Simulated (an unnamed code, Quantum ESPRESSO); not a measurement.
# Conductance against width: a Pt chain with one bond drawn out, part 3 of 5

How fast does transmission decay with width? The series: a Pt chain with one bond drawn out.

Quantum ESPRESSO 7.5; plane-wave DFT, PBE, GBRV ultrasoft pseudopotentials; cross-check by the unnamed code with PAW datasets.

So far. Step 2 (Self-consistent run, 0.3 Å): The run needed 19 iterations to bring the estimated error under 1e-07 Ry; the largest force on any atom, held or free, is 1.17 eV/Å. Step 3 (The open system, 0.3 Å): The run is unpolarised; a magnetic state was not tried, may lie lower and would change T.

### Step 4. Cross-check with the unnamed code, 0.3 Å

As a check, the same structure is run in the unnamed code.

Level of this step: plane-wave DFT, PBE, unnamed-code PAW (unnamed code).

The input, input.yaml:

```yaml
crystal:
  lattice:
    - [7.5, 0.0, 0.0]
    - [0.0, 7.5, 0.0]
    - [0.0, 0.0, 33.9]
  atoms:
    - { symbol: Pt, position: [0.5, 0.5, 0.0] }
    - { symbol: Pt, position: [0.5, 0.5, 0.0707964602] }
    - { symbol: Pt, position: [0.5, 0.5, 0.1415929204] }
    - { symbol: Pt, position: [0.5, 0.5, 0.2123893805] }
    - { symbol: Pt, position: [0.5, 0.5, 0.2831858407] }
    - { symbol: Pt, position: [0.5, 0.5, 0.3539823009] }
    - { symbol: Pt, position: [0.5, 0.5, 0.4247787611] }
    - { symbol: Pt, position: [0.5, 0.5, 0.5044247788] }
    - { symbol: Pt, position: [0.5, 0.5, 0.5752212389] }
    - { symbol: Pt, position: [0.5, 0.5, 0.6460176991] }
    - { symbol: Pt, position: [0.5, 0.5, 0.7168141593] }
    - { symbol: Pt, position: [0.5, 0.5, 0.7876106195] }
    - { symbol: Pt, position: [0.5, 0.5, 0.8584070796] }
    - { symbol: Pt, position: [0.5, 0.5, 0.9292035398] }
kpoints:
  mp_grid: { grid: [1, 1, 4] }
hamiltonian:
  xc: pbe
scf:
  occupations: { method: fermi_dirac, width: 0.1 }
  convergence: { dr2_threshold: 1.0e-08 }
output:
  transmission:
    leads: [[0, 1]]
    e_range: [-2.0, 2.0]
    de: 0.05
    kmesh: [1, 1]
    reduced_basis: true
  write_potential: true
  write_density: true
  volumetric_format: npy
```

Run with:

```sh
dft run input.yaml --threads 8 --pin off --max-ram 16384MiB --backend cpu --events-out ev --progress --plain --runs-dir out
```

Numbers of over 12 decimals in the logs are rounded to 6 here.

Output:

```text
Engine: dft, x86_64-unknown-linux-gnu
Pseudopotentials: kind: paw
Pseudopotential: Pt, paw, valence charge 18, recommended cutoff 420 eV (normal), Pt.paw
Functional definition: PBE
  parameter kappa = 0.804
  parameter beta = 0.066725
  exchange = pbe_x(kappa = kappa, mu = beta*pi^2/3)
  correlation = pbe_c(beta = beta)
Crystal: 14 atoms, lattice volume = 1906.875 Å³
Basis set: ecut = 420 eV, 37305 PW (Γ)
Bands: 152, of which v1, the nominal top of the filled ones, is band 126 counted from 1 (125 counted from 0)
Symmetry: 16 space group operations
Space group: P4/mmm (ITA 123), of the structure as read, at distance tolerance 1.2e-4 Å
k-points: 3 of 4
Non-local potential: Pt, projectors of the file, l = 0: 3, l = 1: 2, l = 2: 2, l = 3: 1
PAW form: soft (Blöchl's): semilocal exchange-correlation on the pseudo side does not see the compensation charge
PAW one-centre angular grid: Pt, 590 points (default); XC on 64 Gauss nodes
Initial density: superposition of atomic densities (neutral atoms: chi_scale 0, normalization atom), corrected by the library's trained network
Initial wavefunctions: pseudopotential atomic-orbital guess
Functional: x = pbe(κ = 0.804, μ = 0.219515), c = pbe(β = 0.066725)
SCF iter   1: F=—  HF=-175285.431444 eV  |F-HF|=—  |Δ(HF+E_count)|=         —  Δρ=5.41e-3  dr2=1.83e0  ethr=1.77e-3  ⟨swp⟩=5.7  Hψ=1617  notcnv=0  defer=20
preconditioner: auto → LDOS  [metal: Δε(μ)=0.055 eV  Ē_g=4.671 eV  σ=0.100 eV  W_gap=0.14  n_scr=248 (ndim 8)  ℏωp=10.1 eV  f_vac=0.703  D(μ)=24.98/eV (n_scr^D=112)  β→1.0]
SCF iter   2: F=—  HF=-175285.412108 eV  |F-HF|=—  |Δ(HF+E_count)|=   1.93e-2  Δρ=1.79e-3  dr2=6.13e-2  ethr=7.26e-4  ⟨swp⟩=2.0  Hψ=550  notcnv=0  defer=24
SCF iter   3: F=—  HF=-175285.422069 eV  |F-HF|=—  |Δ(HF+E_count)|=   9.96e-3  Δρ=5.57e-4  dr2=1.05e-2  ethr=2.43e-5  ⟨swp⟩=2.0  Hψ=618  notcnv=0  defer=24
SCF iter   4: F=—  HF=-175285.421117 eV  |F-HF|=—  |Δ(HF+E_count)|=   9.52e-4  Δρ=1.63e-4  dr2=8.98e-4  ethr=4.16e-6  ⟨swp⟩=2.3  Hψ=702  notcnv=0  defer=24
SCF iter   5: F=—  HF=-175285.421071 eV  |F-HF|=—  |Δ(HF+E_count)|=   4.55e-5  Δρ=7.45e-5  dr2=2.13e-4  ethr=3.56e-7  ⟨swp⟩=2.3  Hψ=737  notcnv=0  defer=24
SCF iter   6: F=—  HF=-175285.420978 eV  |F-HF|=—  |Δ(HF+E_count)|=   9.31e-5  Δρ=2.14e-5  dr2=2.20e-5  ethr=8.46e-8  ⟨swp⟩=2.0  Hψ=643  notcnv=0  defer=24
SCF iter   7: F=—  HF=-175285.421034 eV  |F-HF|=—  |Δ(HF+E_count)|=   5.65e-5  Δρ=9.88e-6  dr2=3.94e-6  ethr=8.72e-9  ⟨swp⟩=2.0  Hψ=638  notcnv=0  defer=24
SCF iter   8: F=—  HF=-175285.419109 eV  |F-HF|=—  |Δ(HF+E_count)|=   1.93e-3  Δρ=3.58e-6  dr2=5.24e-7  ethr=1.57e-9  ⟨swp⟩=2.0  Hψ=654  notcnv=0  defer=24
SCF iter   9: F=—  HF=-175285.419109 eV  |F-HF|=—  |Δ(HF+E_count)|=   5.08e-8  Δρ=1.56e-6  dr2=8.85e-8  ethr=2.08e-10  ⟨swp⟩=2.0  Hψ=626  notcnv=0  defer=24
SCF iter  10: F=—  HF=-175285.419109 eV  |F-HF|=—  |Δ(HF+E_count)|=   1.43e-8  Δρ=6.53e-7  dr2=2.08e-8  ethr=3.51e-11  ⟨swp⟩=2.3  Hψ=675  notcnv=0  defer=24
SCF iter  11: F=-175285.419109 eV  HF=-175285.419109 eV  |F-HF|=1.16e-10  |Δ(HF+E_count)|=   7.22e-9  Δρ=1.90e-7  dr2=1.08e-9  ethr=3.97e-12  ⟨swp⟩=15.7  Hψ=1175  notcnv=0
the search or the solves at the SCF's close seem to have found levels that the self-consistency loop had missed (the run counts 1). By its estimate they hold under 1e-12 electrons; where the run keeps them, the occupations were computed again with them
SCF 1 converged in 11 iterations: F = -175285.419109 eV  dr2 = 1.08e-9
  greatest PAW one-centre occupation: 1.000 electrons in one spin orbital (limit 2), on the Pt atom at site 9 (counted from 0), in its partial waves of l = 0
transmission: 42 of 252 steps passed
transmission: 84 of 252 steps passed
[...]
transmission: 252 of 252 steps passed
WARN: The output density's exchange-correlation potential varies sharply where the density is thin. Do not read a vacuum level from v_tot or v_xc, or from such a field of the output density. On a cell that repeats whose density bears no net charge and no dipole along the vacuum's axis use v_es (v_loc + v_h of the components); under efield.dipole_correction with no amplitude use v_es + v_field, which holds any externa [...]
SCF converged after 11 iterations
Free energy (F): -175285.419109 eV
Harris-Foulkes:  -175285.419109 eV  (|F-HF|=1.16e-10)
Internal energy: -175284.556346 eV  (E = F + TS)
E sigma→0 (E₀):  -175284.987727 eV
Entropy (-TS):   -0.862763 eV (-61.626 meV/atom)
Fermi energy:    -2.964151 eV
--- Per-component energies (eV) ---
  E_band       = -8046.321053
  E_kinetic    = 8899.312752
  E_local      = -74644.203497  (includes V_loc(G=0)·N_el)
  E_nonlocal   = 2827.708244
  E_hartree    = 31559.425815
  E_xc         = -3619.253215
  E_vxc        = -4173.441659  (∫ρ·V_xc dr)
  E_paw        = -132372.854442  (= ΣΔE_a)
  E_vpaw       = -4074.553370  (= ΣTr[D̂ρ^β])
  E_aug_tail   = 0.002696  (compensation charges beyond the density's cutoff)
  E_ewald      = -7934.694700
  E_smearing   = -0.862763  (= −TS)
  E_closure    = 0.000000  (closes the sum)
  Σ components = -175285.419109   (vs F -175285.419109, Δ=0.00e0)
--- Band table (eV) ---
  k-point 0: bands = [... 122 lower, -3.3562, -3.3369, -3.0670, -3.0261, -2.8669, -2.8288, -2.6761, -2.6742, ... 22 higher]
  k-point 1: bands = [... 122 lower, -3.2754, -3.2580, -3.2005, -2.9429, -2.8305, -2.8305, -2.7945, -2.7691, ... 22 higher]
  k-point 2: bands = [... 122 lower, -3.0879, -3.0879, -3.0845, -3.0368, -3.0059, -3.0059, -2.7388, -2.7029, ... 22 higher]
--- Transmission ---
  basis      : 497 plane waves across, 42 finite elements along
  points     : 1, standing for a mesh of 1 x 1
  energies   : 81 from -2.000000 to 2.000000 eV about the Fermi level, 0.050000 eV apart; the leads are filled to 0.000000 eV, and channels, transmission and decay are at 0.000000 eV
  crystal 0  : Pt1, at the sites [0, 1], period 2.4000 Å, over 33.60 Å; its Hamiltonian steps by up to 11.3 meV
    offset         : up to 0.0000 Å between an atom of the period and one for which it stands
    channels       : 4.000000e0 a spin
    conductance    : none, the energies end too early or step too widely for 300 K: set another output.transmission.e_range or a lower de, or, where they end at an eighth of basis.ecutwfc, a higher one
  junction   : crystal 0 to crystal 0, -0.50 to 31.00 Å
    transmission   : 3.756921e0 a spin
    error estimate : 3.916128e-5 a spin from the reduction of the transverse basis, at the most 2.751001e-4 at 0.750000 eV
    conductance    : none, the energies end too early or step too widely for 300 K: set another output.transmission.e_range or a lower de, or, where they end at an eighth of basis.ecutwfc, a higher one
```

The job ended after 41 s (8 threads of AMD EPYC 7B13 (Zen 3), shared host; peak memory 3.8 GiB).

This step gave:

| Property | Result |
| --- | --- |
| free energy | -175285.4191 eV |
| energy at zero smearing | -175284.9877 eV |
| smearing term TS | 0.8628 eV |
| Fermi energy | -2.964 eV |
| symmetry operations | 16 |
| transmission at the Fermi level, one spin | 3.757 |
| step of the lead's Hamiltonian over a period | 11.3 meV |

Per spin. The transmission by energy, zero at the Fermi level:

| energy (eV) | transmission |
| --- | --- |
| -2.0000 | 2.13 |
| -1.7500 | 2.26 |
| -1.5000 | 2.50 |
| -1.2500 | 2.88 |
| -1.0000 | 3.45 |
| -0.7500 | 4.25 |
| -0.5500 | 5.37 |
| -0.5000 | 4.88 |
| -0.2500 | 3.62 |
| 0.0000 | 3.76 |
| 0.2500 | 3.44 |
| 0.5000 | 2.61 |
| 0.7500 | 2.01 |
| 1.0000 | 0.993 |
| 1.2500 | 0.993 |
| 1.5000 | 0.994 |
| 1.7500 | 0.995 |
| 2.0000 | 0.995 |

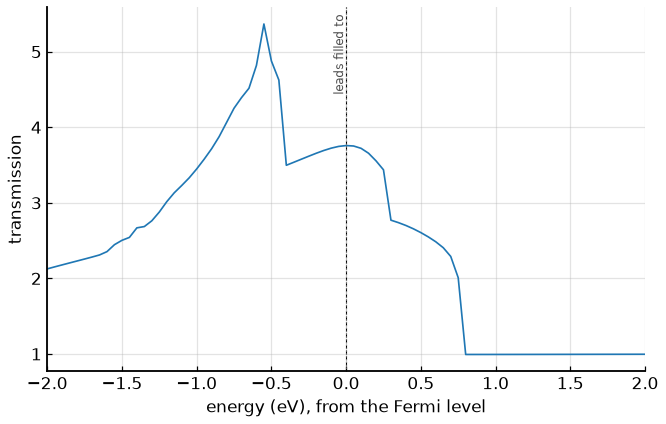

Transmission, plotted against energy.

Per spin. The open channels by energy, zero at the Fermi level:

| energy (eV) | open channels |
| --- | --- |
| -2.0000 | 3 |
| -1.7500 | 3 |
| -1.5000 | 4 |
| -1.2500 | 6 |
| -1.0000 | 6 |
| -0.7500 | 6 |
| -0.5000 | 6 |
| -0.2500 | 4 |
| 0.0000 | 4 |
| 0.2500 | 4 |
| 0.5000 | 3 |
| 0.7500 | 3 |
| 1.0000 | 1 |
| 1.2500 | 1 |
| 1.5000 | 1 |
| 1.7500 | 1 |
| 2.0000 | 1 |

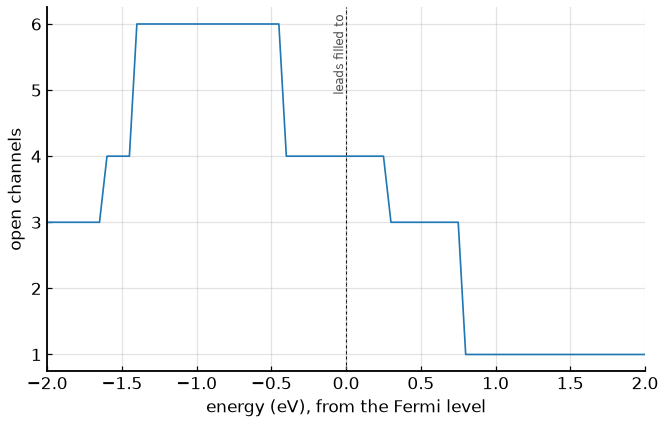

Open channels, plotted against energy.

The unnamed code finds T = 3.76 against pwcond's 3.81.

### Step 5. SCF with pw.x, 0.8 Å

Level of this step: plane-wave DFT, PBE, GBRV ultrasoft pseudopotentials (Quantum ESPRESSO 7.5).

The input, j1.scf.in:

```
&control
  prefix = 'j1.scf'
  outdir = './out'
  pseudo_dir = './pseudo'
  calculation = 'scf'
  tprnfor = .true.
/
&system
  ibrav = 0
  nat = 14
  ntyp = 1
  ecutwfc = 34
  ecutrho = 170
  occupations = 'smearing'
  smearing = 'mv'
  degauss = 0.01
/
&electrons
  conv_thr = 1e-07
  mixing_beta = 0.25
  electron_maxstep = 120
  mixing_mode = 'local-TF'
/
ATOMIC_SPECIES
  Pt  195.0840  pt_pbe_v1.4.uspp.F.UPF
CELL_PARAMETERS angstrom
  7.50000000000000 0.00000000000000 0.00000000000000
  0.00000000000000 7.50000000000000 0.00000000000000
  0.00000000000000 0.00000000000000 34.40000000000000
ATOMIC_POSITIONS crystal
  Pt  0.500000000000 0.500000000000 0.000000000000
  Pt  0.500000000000 0.500000000000 0.069767441860
  Pt  0.500000000000 0.500000000000 0.139534883721
  Pt  0.500000000000 0.500000000000 0.209302325581
  Pt  0.500000000000 0.500000000000 0.279069767442
  Pt  0.500000000000 0.500000000000 0.348837209302
  Pt  0.500000000000 0.500000000000 0.418604651163
  Pt  0.500000000000 0.500000000000 0.511627906977
  Pt  0.500000000000 0.500000000000 0.581395348837
  Pt  0.500000000000 0.500000000000 0.651162790698
  Pt  0.500000000000 0.500000000000 0.720930232558
  Pt  0.500000000000 0.500000000000 0.790697674419
  Pt  0.500000000000 0.500000000000 0.860465116279
  Pt  0.500000000000 0.500000000000 0.930232558140
K_POINTS automatic
  1 1 3 0 0 0
```

Run with:

```sh
OMP_NUM_THREADS=1 mpirun -n 8 pw.x -nk 1 -in j1.scf.in > j1.scf.out
```

Output:

```text
[banner, memory and clock lines left out]
Program PWSCF v.7.5 starts
[...]
Message from routine setup:
[...]
number of electrons       =       224.00
     number of Kohn-Sham states=          134
     kinetic-energy cutoff     =      34.0000  Ry
     charge density cutoff     =     170.0000  Ry
[...]
number of k points=     2  Marzari-Vanderbilt smearing, width (Ry)=  0.0100
[...]
Dense  grid:   488705 G-vectors     FFT dimensions: (  60,  60, 270)
[...]
negative rho (up, down):  2.775E+00 0.000E+00
     Starting wfcs are  168 randomized atomic wfcs
[...]
negative rho (up, down):  3.039E+00 0.000E+00
[...]
estimated scf accuracy    <      28.91016217 Ry
[...]
negative rho (up, down):  3.606E+00 0.000E+00
[...]
estimated scf accuracy    <      14.09504798 Ry
[...]
negative rho (up, down):  3.597E+00 0.000E+00
[...]
estimated scf accuracy    <       0.85397993 Ry
[...]
negative rho (up, down):  3.493E+00 0.000E+00
[...]
estimated scf accuracy    <       0.27728700 Ry
[...]
negative rho (up, down):  3.286E+00 0.000E+00
[...]
estimated scf accuracy    <       0.12535266 Ry
[...]
negative rho (up, down):  3.144E+00 0.000E+00
[...]
estimated scf accuracy    <       0.06569725 Ry
[...]
negative rho (up, down):  2.872E+00 0.000E+00
[...]
estimated scf accuracy    <       0.03102476 Ry
[...]
negative rho (up, down):  2.733E+00 0.000E+00
[...]
estimated scf accuracy    <       0.00623260 Ry
[...]
negative rho (up, down):  2.582E+00 0.000E+00
[...]
estimated scf accuracy    <       0.00254279 Ry
[...]
negative rho (up, down):  2.532E+00 0.000E+00
[...]
estimated scf accuracy    <       0.00059955 Ry
[...]
negative rho (up, down):  2.520E+00 0.000E+00
[...]
estimated scf accuracy    <       0.00011282 Ry
[...]
negative rho (up, down):  2.516E+00 0.000E+00
[...]
estimated scf accuracy    <       0.00003081 Ry
[...]
negative rho (up, down):  2.515E+00 0.000E+00
[...]
estimated scf accuracy    <       0.00001246 Ry
[...]
negative rho (up, down):  2.515E+00 0.000E+00
[...]
estimated scf accuracy    <       0.00000144 Ry
[...]
negative rho (up, down):  2.515E+00 0.000E+00
[...]
estimated scf accuracy    <       0.00000035 Ry
[...]
negative rho (up, down):  2.515E+00 0.000E+00
[...]
estimated scf accuracy    <       0.00000013 Ry
[...]
negative rho (up, down):  2.515E+00 0.000E+00
[...]
the Fermi energy is    -3.0838 ev
!    total energy              =   -2946.89400558 Ry
     estimated scf accuracy    <       0.00000006 Ry
     smearing contrib. (-TS)   =       0.00051361 Ry
     internal energy E=F+TS    =   -2946.89451919 Ry
[...]
one-electron contribution =   -3390.54871086 Ry
     hartree contribution      =    1698.79348387 Ry
     xc contribution           =    -793.32958608 Ry
     ewald contribution        =    -461.80970612 Ry
     convergence has been achieved in  17 iterations
     negative rho (up, down):  2.515E+00 0.000E+00
[...]
Total force =     0.031531     Total SCF correction =     0.000852
[...]
```

Read from the output:

| Property | Result |
| --- | --- |
| free energy | -40094.5355 eV |
| Fermi energy | -3.084 eV |

### Step 6. The open system, 0.8 Å

The input, j1.cond.in:

```
&inputcond
  outdir = './out'
  prefixt = 'j1.scf'
  tran_file = 'j1.cond.dat'
  bdl = 0.6400000000
  bds = 4.5866666667
  ikind = 1
  ewind = 4.0
  epsproj = 1e-05
  nz1 = 7
  energy0 = 2.0
  denergy = -0.1
/
1
  0.00000000 0.00000000 1.00000000
41
```

Run with:

```sh
OMP_NUM_THREADS=1 mpirun -n 8 pwcond.x -in j1.cond.in > j1.cond.out
```

Output:

```text
[banner, memory and clock lines left out]
Program PWCOND v.7.5 starts
[citation notice left out]

[...]
./out/j1.scf.save/

[...]
negative rho (up, down):  2.515E+00 0.000E+00
     Reading collected, re-writing distributed wavefunctions

===== INPUT FILE containing all the regions =====

     GEOMETRY:

     lattice parameter (alat)  =      14.1729  a.u.
     the volume                =   13058.0272 (a.u.)^3
     the cross section         =     200.8724 (a.u.)^2
     l of the unit cell        =       4.5867 (alat)
[...]
T_tot    -0.30000      0.36613E+01
   T_tot    -0.40000      0.32328E+01
   T_tot    -0.50000      0.29578E+01
   T_tot    -0.60000      0.26655E+01
   T_tot    -0.70000      0.25624E+01
   T_tot    -0.80000      0.24552E+01
   T_tot    -0.90000      0.23490E+01
   T_tot    -1.00000      0.22931E+01
   T_tot    -1.10000      0.22478E+01
   T_tot    -1.20000      0.21587E+01
   T_tot    -1.30000      0.19593E+01
   T_tot    -1.40000      0.17855E+01
   T_tot    -1.50000      0.17017E+01
   T_tot    -1.60000      0.16052E+01
   T_tot    -1.70000      0.14306E+01
   T_tot    -1.80000      0.13292E+01
   T_tot    -1.90000      0.12416E+01
   T_tot    -2.00000      0.11623E+01

[...]
```

Read from the output:

```
transmission at the Fermi level, one spin : 2.384
conductance                               : 2.384 G₀
```

Per spin. Transmission against energy, zero at the Fermi level:

| energy (eV) | transmission |
| --- | --- |
| -2.00 | 0.581 |
| -1.70 | 0.715 |
| -1.40 | 0.893 |
| -1.10 | 1.12 |
| -0.80 | 1.23 |
| -0.50 | 1.48 |
| -0.20 | 2.09 |
| 0.00 | 2.38 |
| 0.20 | 1.89 |
| 0.50 | 1.38 |
| 0.80 | 0.883 |
| 1.10 | 0.890 |
| 1.40 | 0.899 |
| 1.70 | 0.911 |
| 2.00 | 0.923 |

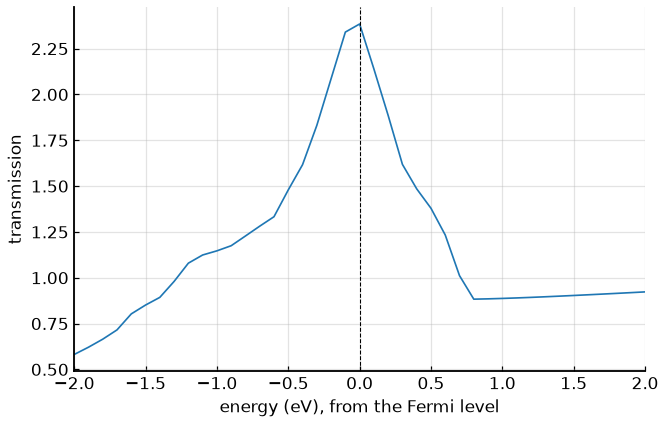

Transmission, plotted against energy.

The run is unpolarised; a magnetic state was not tried, may lie lower and would change T.

T goes from 3.81 to 2.38, a factor of 1.6.

### Step 7. The same in the unnamed code, 0.8 Å

Level of this step: plane-wave DFT, PBE, unnamed-code PAW (unnamed code).

The input, input.yaml:

```yaml
crystal:
  lattice:
    - [7.5, 0.0, 0.0]
    - [0.0, 7.5, 0.0]
    - [0.0, 0.0, 34.4]
  atoms:
    - { symbol: Pt, position: [0.5, 0.5, 0.0] }
    - { symbol: Pt, position: [0.5, 0.5, 0.0697674419] }
    - { symbol: Pt, position: [0.5, 0.5, 0.1395348837] }
    - { symbol: Pt, position: [0.5, 0.5, 0.2093023256] }
    - { symbol: Pt, position: [0.5, 0.5, 0.2790697674] }
    - { symbol: Pt, position: [0.5, 0.5, 0.3488372093] }
    - { symbol: Pt, position: [0.5, 0.5, 0.4186046512] }
    - { symbol: Pt, position: [0.5, 0.5, 0.511627907] }
    - { symbol: Pt, position: [0.5, 0.5, 0.5813953488] }
    - { symbol: Pt, position: [0.5, 0.5, 0.6511627907] }
    - { symbol: Pt, position: [0.5, 0.5, 0.7209302326] }
    - { symbol: Pt, position: [0.5, 0.5, 0.7906976744] }
    - { symbol: Pt, position: [0.5, 0.5, 0.8604651163] }
    - { symbol: Pt, position: [0.5, 0.5, 0.9302325581] }
kpoints:
  mp_grid: { grid: [1, 1, 4] }
hamiltonian:
  xc: pbe
scf:
  occupations: { method: fermi_dirac, width: 0.1 }
  convergence: { dr2_threshold: 1.0e-08 }
output:
  transmission:
    leads: [[0, 1]]
    e_range: [-2.0, 2.0]
    de: 0.05
    kmesh: [1, 1]
    reduced_basis: true
  write_potential: true
  write_density: true
  volumetric_format: npy
  elf: true
```

Run with:

```sh
dft run input.yaml --threads 8 --pin off --max-ram 16384MiB --backend cpu --events-out ev --progress --plain --runs-dir out
```

Output:

```text
[...]
Crystal: 14 atoms, lattice volume = 1935.000 Å³
Basis set: ecut = 420 eV, 37843 PW (Γ)
Bands: 152, of which v1, the nominal top of the filled ones, is band 126 counted from 1 (125 counted from 0)
Symmetry: 16 space group operations
[...]
k-points: 3 of 4
[...]
k-point 2: bands = [... 122 lower, -3.1794, -3.1794, -3.1525, -3.0216, -2.9654, -2.9654, -2.8076, -2.7297, ... 22 higher]
--- Transmission ---
  basis      : 497 plane waves across, 43 finite elements along
  points     : 1, standing for a mesh of 1 x 1
[...]
channels       : 4.000000e0 a spin
[...]
junction   : crystal 0 to crystal 0, -0.50 to 31.50 Å
    transmission   : 2.181569e0 a spin
[...]
[key lines of the parts left out:]
SCF converged after 12 iterations
Free energy (F): -175284.595899 eV
Fermi energy:    -2.993308 eV
```

The job ended after 27 s (8 threads; peak memory 3.8 GiB).

This step gave:

* free energy: -175284.5959 eV
* energy at zero smearing: -175284.1303 eV
* smearing term TS: 0.9311 eV
* Fermi energy: -2.993 eV
* transmission at the Fermi level, one spin: 2.182
* step of the lead's Hamiltonian over a period: 20.5 meV

Per spin. Transmission against energy, zero at the Fermi level:

| energy (eV) | transmission |
| --- | --- |
| -2.0000 | 0.586 |
| -1.7500 | 0.684 |
| -1.5000 | 0.851 |
| -1.2500 | 1.01 |
| -1.0000 | 1.17 |
| -0.7500 | 1.33 |
| -0.5000 | 1.68 |
| -0.4500 | 3.51 |
| -0.2500 | 1.85 |
| 0.0000 | 2.18 |
| 0.2500 | 1.78 |
| 0.5000 | 1.36 |
| 0.7500 | 1.03 |
| 1.0000 | 0.885 |
| 1.2500 | 0.893 |
| 1.5000 | 0.902 |
| 1.7500 | 0.912 |
| 2.0000 | 0.923 |

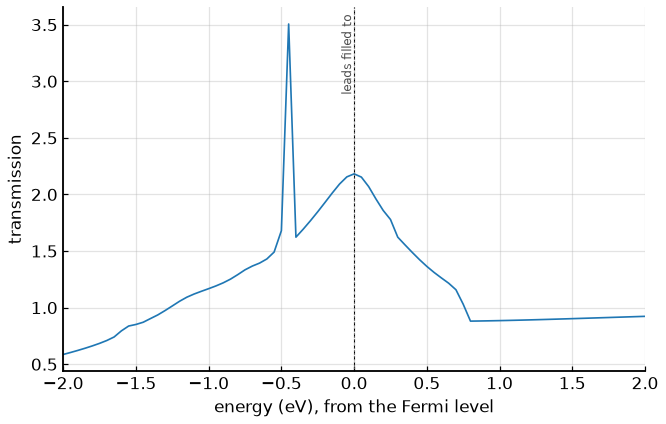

Transmission against energy.

The unnamed code finds T = 2.18 against pwcond's 2.38.

(Part 3 of 5 ends here.)

[Logs are printed without paths, hosts, clocks, repeated set-up lines and the standing remarks that a program may print on its own settings, such as how far it seeks lower states.]

[Hosts, paths, dates, database ids (printed as entryN), source tags and the programs' standing remarks are cut or masked in the printed files.]

[Maps of the electrostatic potential energy from the unnamed code leave out the sawtooth potential of an applied field or a dipole correction, so their vacuum need not be flat; planar profiles and work functions include it.]
